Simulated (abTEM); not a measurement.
# LiPd along [110]: contrast against defocus

LiPd (space group Pm3̄m, No. 221), a = 2.997 Å. Simulated picture (abTEM, multislice) for a parallel beam of 200 keV electrons through 21 Å of crystal, with a spherical aberration of 10 µm and a 35 mrad aperture. Underfocus counts as positive. On the right, the intensity at the marked columns in five pictures at separate settings of the focus.

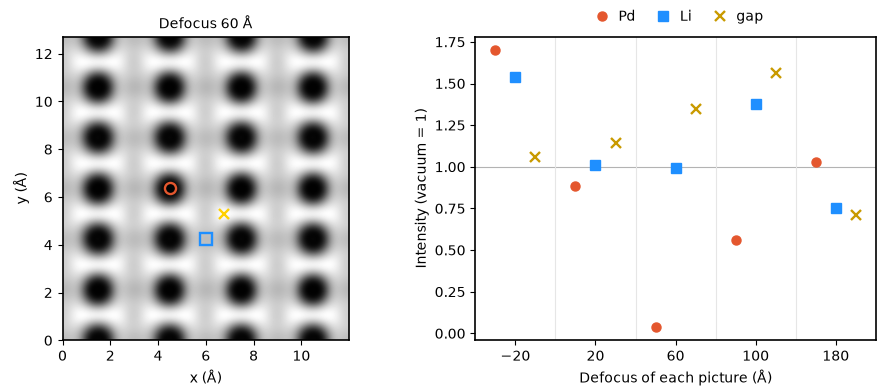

The Pd column is dark at a defocus of 60 Å (0.04 of the vacuum level) and bright at −20 Å (1.70). So a spot's brightness alone doesn't tell whether an atom sits there. In the picture shown, the darkest of these places is the Pd column (0.04) and the brightest the gap (1.35). Whether LiPd takes this structure at room conditions isn't tested here.

Measured cost: 22 s on 1 thread of Intel Xeon at 2.80GHz (Skylake/Cascade Lake), shared host (abTEM, HRTEM image, LiPd).
